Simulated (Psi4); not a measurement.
Single-point calculation of C4H6

- system: C4H6
- method: MP2/cc-pVTZ, RHF (Psi4 1.11)

The geometry comes from this level: GFN2-xTB.

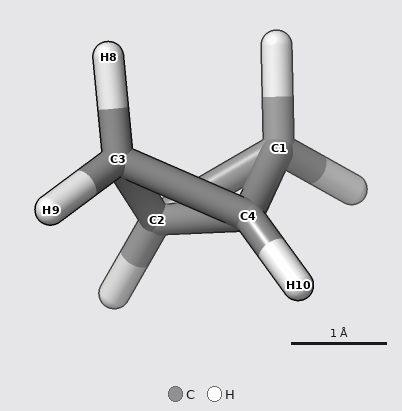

Fig. 1: The structure as given in the input (stick view, seen at a tilt; atoms are numbered from 1 in the order of the input).

**Input file (calc.in)**
```
memory 1.6 GB

molecule mol {
  0 1
  C     -0.491850     0.911690    -0.503630
  C     -0.461320    -0.577550    -0.373820
  C      0.233560    -0.608190     0.949440
  C      0.783910     0.200730    -0.181520
  H     -0.600770     1.332410    -1.495810
  H     -0.976860     1.495450     0.271200
  H     -0.769860    -1.357490    -1.035680
  H     -0.217910    -0.095530     1.791930
  H      0.756220    -1.516240     1.224690
  H      1.744870     0.214720    -0.646800
  units angstrom
  symmetry c1
}

set globals {
  basis                   cc-pVTZ
  scf_type                df
  num_frozen_docc         4
  scf_initial_accelerator ediis
}

energy("mp2")
```

Run as:
```bash
psi4 -i calc.in -o calc.out -n 1
```

**Output**
```
Psi4 1.11 release

   => Loading Basis Set <=

    Name: CC-PVTZ
    Role: ORBITAL
    Keyword: BASIS

         ---------------------------------------------------------
                                   SCF
                              RHF Reference
                        1 Threads,   1525 MiB Core
         ---------------------------------------------------------

  ==> Geometry <==

    Molecular point group: c1
    Full point group: C1

    Geometry (in Angstrom), charge = 0, multiplicity = 1:

       Center              X                  Y                   Z               Mass
    ------------   -----------------  -----------------  -----------------  -----------------
         C           -0.504927273919     0.926601965722    -0.481353573302    12.000000000000
         C           -0.474397273919    -0.562638034278    -0.351543573302    12.000000000000
         C            0.220482726081    -0.593278034278     0.971716426698    12.000000000000
         C            0.770832726081     0.215641965722    -0.159243573302    12.000000000000
         H           -0.613847273919     1.347321965722    -1.473533573302     1.007825032230
         H           -0.989937273919     1.510361965722     0.293476426698     1.007825032230
         H           -0.782937273919    -1.342578034278    -1.013403573302     1.007825032230
         H           -0.230987273919    -0.080618034278     1.814206426698     1.007825032230
         H            0.743142726081    -1.501328034278     1.246966426698     1.007825032230
         H            1.731792726081     0.229631965722    -0.624523573302     1.007825032230

  Running in c1 symmetry.

  Rotational constants: A =      0.57002  B =      0.31765  C =      0.28654 [cm^-1]
  Rotational constants: A =  17088.64931  B =   9522.98179  C =   8590.20887 [MHz]
  Nuclear repulsion =  116.905789845538038

  Charge       = 0
  Multiplicity = 1
  Electrons    = 30
  Nalpha       = 15
  Nbeta        = 15

  ==> Algorithm <==

  SCF Algorithm Type is DF.
  DIIS enabled.
  MOM disabled.
  Fractional occupation disabled.
  Guess Type is SAD.
  Energy threshold   = 1.00e-08
  Density threshold  = 1.00e-08
  Integral threshold = 1.00e-12

  ==> Primary Basis <==

  Basis Set: CC-PVTZ
    Blend: CC-PVTZ
    Number of shells: 76
    Number of basis functions: 204
    Number of Cartesian functions: 230
    Spherical Harmonics?: true
    Max angular momentum: 3

   => Loading Basis Set <=

    Name: (CC-PVTZ AUX)
    Role: JKFIT
    Keyword: DF_BASIS_SCF

  ==> Integral Setup <==

  DFHelper Memory: AOs need 0.164 GiB; user supplied 1.118 GiB.
  SCF_SUBTYPE=INCORE selected. In-core MEM_DF algorithm will be used.
  Using in-core AOs.

  ==> MemDFJK: Density-Fitted J/K Matrices <==

    J tasked:                   Yes
    K tasked:                   Yes
    wK tasked:                   No
    Memory [MiB]:              1144
    Algorithm:                 Core
    Schwarz Cutoff:           1E-12
    Mask sparsity (%):       0.3989
    Fitting Condition:        1E-10

   => Auxiliary Basis Set <=

  Basis Set: (CC-PVTZ AUX)
    Blend: CC-PVTZ-JKFIT
    Number of shells: 160
    Number of basis functions: 496
    Number of Cartesian functions: 594
    Spherical Harmonics?: true
    Max angular momentum: 4

  Minimum eigenvalue in the overlap matrix is 3.1432253186E-04.
  Reciprocal condition number of the overlap matrix is 3.7112644015E-05.
    Using symmetric orthogonalization.

  ==> Pre-Iterations <==

  SCF Guess: Superposition of Atomic Densities via on-the-fly atomic UHF (no occupation information).

   -------------------------
    Irrep   Nso     Nmo
   -------------------------
     A        204     204
   -------------------------
    Total     204     204
   -------------------------

  ==> Iterations <==

                           Total Energy        Delta E     RMS |[F,P]|

   @DF-RHF iter SAD:  -154.93192193319811   -1.54932e+02   0.00000e+00
   @DF-RHF iter   1:  -154.81125477316178    1.20667e-01   2.15440e-03 EDIIS/DIIS
   @DF-RHF iter   2:  -154.89881318451845   -8.75584e-02   1.10520e-03 EDIIS/DIIS
   @DF-RHF iter   3:  -154.92326047091004   -2.44473e-02   1.83600e-04 EDIIS/DIIS
   @DF-RHF iter   4:  -154.92440368501482   -1.14321e-03   3.15745e-05 DIIS
   @DF-RHF iter   5:  -154.92443610008684   -3.24151e-05   1.10123e-05 DIIS
   @DF-RHF iter   6:  -154.92443961846544   -3.51838e-06   1.94844e-06 DIIS
   @DF-RHF iter   7:  -154.92443980747240   -1.89007e-07   4.63857e-07 DIIS
   @DF-RHF iter   8:  -154.92443981863678   -1.11644e-08   1.02030e-07 DIIS
   @DF-RHF iter   9:  -154.92443981928253   -6.45741e-10   2.44091e-08 DIIS
   @DF-RHF iter  10:  -154.92443981932490   -4.23768e-11   4.99038e-09 DIIS
  Energy and wave function converged.

  ==> Post-Iterations <==

    Orbital Energies [Eh]
    ---------------------

    Doubly Occupied:

       1A    -11.236903     2A    -11.235963     3A    -11.233785
       4A    -11.233602     5A     -1.216258     6A     -0.923441
       7A     -0.791811     8A     -0.786989     9A     -0.694283
      10A     -0.589190    11A     -0.586192    12A     -0.506619
      13A     -0.458480    14A     -0.428769    15A     -0.361045

    Virtual:

      16A      0.154036    17A      0.173448    18A      0.177055
      19A      0.183047    20A      0.219212    21A      0.243839
      22A      0.248336    23A      0.292307    24A      0.294469
      25A      0.315641    26A      0.345884    27A      0.392988
      28A      0.409722    29A      0.416882    30A      0.458583
      31A      0.519714    32A      0.521547    33A      0.570992
      34A      0.576371    35A      0.601841    36A      0.602901
      37A      0.616103    38A      0.619414    39A      0.639657
      40A      0.644040    41A      0.682952    42A      0.687384
      43A      0.717704    44A      0.728252    45A      0.755146
      46A      0.805869    47A      0.811441    48A      0.833586
      49A      0.974589    50A      1.027201    51A      1.040626
      52A      1.055011    53A      1.079132    54A      1.092543
      55A      1.146541    56A      1.147514    57A      1.200221
      58A      1.209053    59A      1.216981    60A      1.236616
      61A      1.254832    62A      1.269190    63A      1.320096
      64A      1.338397    65A      1.342409    66A      1.361465
      67A      1.397465    68A      1.416012    69A      1.456117
      70A      1.488928    71A      1.491204    72A      1.492354
      73A      1.531288    74A      1.552881    75A      1.554016
      76A      1.580070    77A      1.592034    78A      1.693960
      79A      1.724741    80A      1.727892    81A      1.770564
      82A      1.840099    83A      1.880227    84A      1.946919
      85A      1.990707    86A      2.024489    87A      2.412367
      88A      2.506029    89A      2.506394    90A      2.509434
      91A      2.549151    92A      2.619809    93A      2.649888
      94A      2.715828    95A      2.773990    96A      2.810974
      97A      2.894597    98A      2.899117    99A      2.899617
     100A      2.926536   101A      2.959426   102A      2.959745
     103A      2.966246   104A      3.028205   105A      3.036526
     106A      3.043506   107A      3.047951   108A      3.106919
     109A      3.156085   110A      3.197435   111A      3.248300
     112A      3.275861   113A      3.297908   114A      3.298086
     115A      3.307651   116A      3.329766   117A      3.352242
     118A      3.417545   119A      3.424655   120A      3.442471
     121A      3.450691   122A      3.483260   123A      3.495541
     124A      3.503628   125A      3.505866   126A      3.555248
     127A      3.587449   128A      3.594353   129A      3.642316
     130A      3.674505   131A      3.693933   132A      3.716807
     133A      3.758740   134A      3.783046   135A      3.833379
     136A      3.851571   137A      3.877628   138A      3.904641
     139A      3.968946   140A      3.975887   141A      3.980436
     142A      4.008497   143A      4.039332   144A      4.052868
     145A      4.063912   146A      4.116352   147A      4.120622
     148A      4.186328   149A      4.249559   150A      4.269912
     151A      4.276829   152A      4.298998   153A      4.305513
     154A      4.317651   155A      4.326100   156A      4.347233
     157A      4.415731   158A      4.420262   159A      4.431824
     160A      4.469761   161A      4.489795   162A      4.501570
     163A      4.538380   164A      4.560793   165A      4.586283
     166A      4.703705   167A      4.705255   168A      4.729170
     169A      4.782489   170A      4.808473   171A      4.833018
     172A      4.866790   173A      4.881383   174A      4.952230
     175A      5.143004   176A      5.175655   177A      5.234606
     178A      5.305948   179A      5.310107   180A      5.382586
     181A      5.386928   182A      5.423739   183A      5.483184
     184A      5.507176   185A      5.554108   186A      5.557993
     187A      5.659219   188A      5.667489   189A      5.737986
     190A      5.759233   191A      5.798285   192A      5.936682
     193A      5.998358   194A      6.100309   195A      6.157304
     196A      6.202470   197A      6.204877   198A      6.421641
     199A      6.438018   200A      6.442733   201A     11.856761
     202A     13.075857   203A     13.396293   204A     13.897820

    Final Occupation by Irrep:
              A
    DOCC [    15 ]
    NA   [    15 ]
    NB   [    15 ]

  @DF-RHF Final Energy:  -154.92443981932490

   => Energetics <=

    Nuclear Repulsion Energy =            116.9057898455380382
    One-Electron Energy =                -439.0937968641991347
    Two-Electron Energy =                 167.2635671993361939
    Total Energy =                       -154.9244398193249026

Computation Completed

Properties will be evaluated at   0.000000,   0.000000,   0.000000 [a0]

Properties computed using the SCF density matrix

 Multipole Moments:

 ------------------------------------------------------------------------------------
     Multipole            Electronic (a.u.)      Nuclear  (a.u.)        Total (a.u.)
 ------------------------------------------------------------------------------------

 L = 1.  Multiply by 2.5417464519 to convert [e a0] to [Debye]
 Dipole X            :          0.2383758           -0.1338459            0.1045298
 Dipole Y            :         -0.2765091            0.1526123           -0.1238968
 Dipole Z            :         -0.4099551            0.2279819           -0.1819733
 Magnitude           :                                                    0.2437030

 ------------------------------------------------------------------------------------

	total time  =          3 seconds =       0.05 minutes

  //>>>>>>>>>>>>>>>>>>>>>>>>>>>>>>>>>>>//
  //               DFMP2               //
  //<<<<<<<<<<<<<<<<<<<<<<<<<<<<<<<<<<<//

   => Loading Basis Set <=

    Name: (CC-PVTZ AUX)
    Role: RIFIT
    Keyword: DF_BASIS_MP2

	 --------------------------------------------------------
	                          DF-MP2
	      2nd-Order Density-Fitted Moller-Plesset Theory
	              RMP2 Wavefunction,   1 Threads

	 --------------------------------------------------------

   => Auxiliary Basis Set <=

  Basis Set: (CC-PVTZ AUX)
    Blend: CC-PVTZ-RI
    Number of shells: 152
    Number of basis functions: 504
    Number of Cartesian functions: 614
    Spherical Harmonics?: true
    Max angular momentum: 4

	 --------------------------------------------------------
	                 NBF =   204, NAUX =   504
	 --------------------------------------------------------
	   CLASS    FOCC     OCC    AOCC    AVIR     VIR    FVIR
	   PAIRS       4      15      11     189     189       0
	 --------------------------------------------------------

	-----------------------------------------------------------
	 ==================> DF-MP2 Energies <====================
	-----------------------------------------------------------
	 Reference Energy          =    -154.9244398193249026 [Eh]
	 Singles Energy            =      -0.0000000000000000 [Eh]
	 Same-Spin Energy          =      -0.1580214665019141 [Eh]
	 Opposite-Spin Energy      =      -0.5098848317220778 [Eh]
	 Correlation Energy        =      -0.6679062982239918 [Eh]
	 Total Energy              =    -155.5923461175488853 [Eh]
	-----------------------------------------------------------
	 ================> DF-SCS-MP2 Energies <==================
	-----------------------------------------------------------
	 SCS Same-Spin Scale       =       0.3333333333333333 [-]
	 SCS Opposite-Spin Scale   =       1.2000000000000000 [-]
	 SCS Same-Spin Energy      =      -0.0526738221673047 [Eh]
	 SCS Opposite-Spin Energy  =      -0.6118617980664933 [Eh]
	 SCS Correlation Energy    =      -0.6645356202337980 [Eh]
	 SCS Total Energy          =    -155.5889754395587090 [Eh]
	-----------------------------------------------------------

	total time  =          1 seconds =       0.02 minutes

    Psi4 run time: 0:00:04.28
```

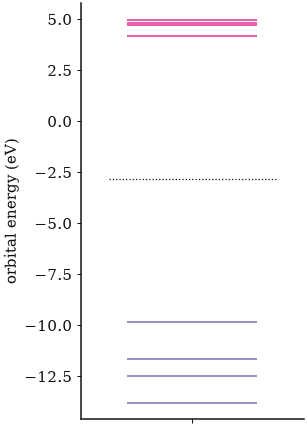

Fig. 2: Orbital energies near the frontier (SCF reference); the dotted line parts filled from empty levels, and levels within 0.02 eV of each other stand side by side. Highest filled −9.82 eV, lowest empty 4.19 eV, 14.01 eV apart.

**Results in brief**

```csv
quantity,value
outcome,converged
total energy,−155.592346 hartree
SCF energy,−154.924440 hartree
MP2 energy,−155.592346 hartree
correlation energy,−0.667906 hartree
basis functions,204
HOMO of the SCF reference,−9.82 eV
LUMO of the SCF reference,4.19 eV
hardware,"1 thread of Intel Xeon @ 2.50GHz (Skylake/Cascade Lake), 16 GiB of memory available, shared host"
wall time,6 s
peak memory,0.4 GiB
```
